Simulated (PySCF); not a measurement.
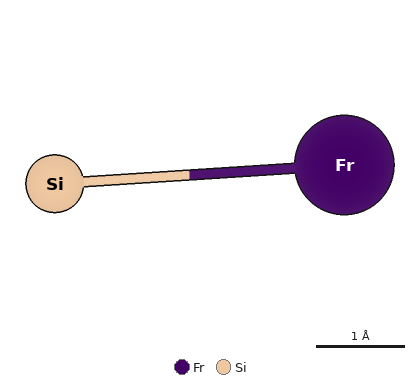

A diatomic species, drawn at its MP2/cc-pVTZ-DK/X2C (UHF) bond length. Charge 0, quartet. Singly occupied orbitals: π↑↑ σ↑. Program: PySCF 2.14.0; spin-free X2C-1e, Gaussian nucleus.

Give the equilibrium distance, the harmonic wavenumber and the dissociation energy to ground-configuration atoms with MP2/cc-pVTZ-DK/X2C (UHF); TPSSh/cc-pVTZ-DK/X2C (UKS).

The species is FrSi.

```tsv
level	r_e (Å)	ω_e (cm⁻¹)	D_e (eV)
MP2/cc-pVTZ-DK/X2C (UHF)	3.321	159	1.61
TPSSh/cc-pVTZ-DK/X2C (UKS)	3.338	154	1.76
```
